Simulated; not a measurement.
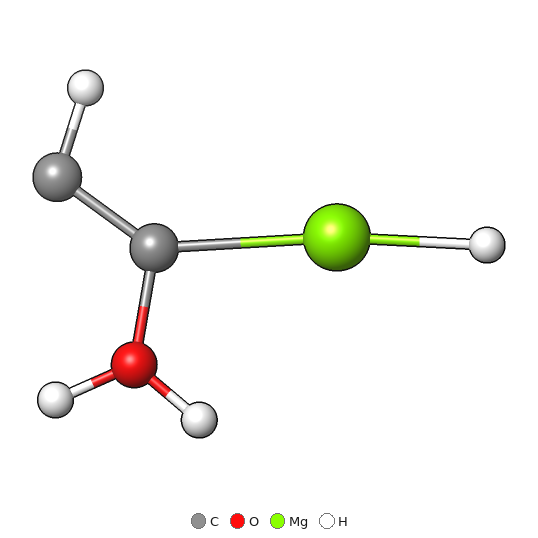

Starting geometry of the run.

Input:

```yaml
crystal:
  periodic: [false, false, false]
  atoms:
    - {symbol: C, position_ang: [1.318130, 1.238917, -0.420893]}
    - {symbol: C, position_ang: [0.359739, 0.317904, -0.110996]}
    - {symbol: O, position_ang: [-0.903794, 0.764513, -0.016886]}
    - {symbol: Mg, position_ang: [0.156703, -1.696557, 0.299008]}
    - {symbol: H, position_ang: [-1.154958, 1.690917, -0.156856]}
    - {symbol: H, position_ang: [-1.631865, 0.161412, 0.200101]}
    - {symbol: H, position_ang: [2.261504, 0.757396, -0.463124]}
    - {symbol: H, position_ang: [-0.193116, -3.320956, 0.656025]}
basis:
  gaussian: {orbitals: def2-SVP}
hamiltonian: {xc: pbe, dispersion: d4}
relax: {f_tol: 0.03, max_steps: 250}
```

It was started with:

```sh
dft run in.yaml --threads 2 --pin off --events-out ev --progress --plain --max-ram 4352MiB
```

Result (its end):

```
870 factors; their error is unknown
mean field -9615.46142654 eV, -353.3616898316 hartree, gradient 1.5e-5 eV, S^2 0.000000; 1 other end points of the search recorded, 0 dependent functions left out
the calculation of the forces begins
reference -9615.46147540 eV, -353.3616916272 hartree; 18, 18 occupied and 62, 62 virtual orbitals, 870 factors
Total energy: -9615.57851184 eV, -353.3659926367 hartree
Atom 0 at     1.984827     0.938556    -0.481720 Å, force    -0.007302    -0.009349     0.002954 eV/Å
Atom 1 at     1.289374    -0.041466    -0.174267 Å, force    -0.004034     0.006883    -0.001038 eV/Å
Atom 2 at    -1.452782     0.247579     0.345216 Å, force    -0.009422    -0.004429    -0.000633 eV/Å
Atom 3 at    -0.191417    -1.437544     0.333896 Å, force     0.007644     0.003296    -0.001612 eV/Å
Atom 4 at    -0.810503     0.918687     0.011482 Å, force     0.001728     0.005649    -0.001805 eV/Å
Atom 5 at    -2.349599     0.490633     0.052341 Å, force     0.012527    -0.000134     0.001510 eV/Å
Atom 6 at     2.631002     1.766762    -0.749932 Å, force    -0.000146    -0.000891     0.000155 eV/Å
Atom 7 at    -0.888559    -2.969661     0.649362 Å, force    -0.000995    -0.001024     0.000470 eV/Å
Dipole moment:    -0.565688     0.701807    -0.151793 e Å
```

Run time: the run behind this (8 atoms in its input) took 34 s of wall time on 2 threads of Arm Neoverse V1. The host was shared, and the program was a development build.
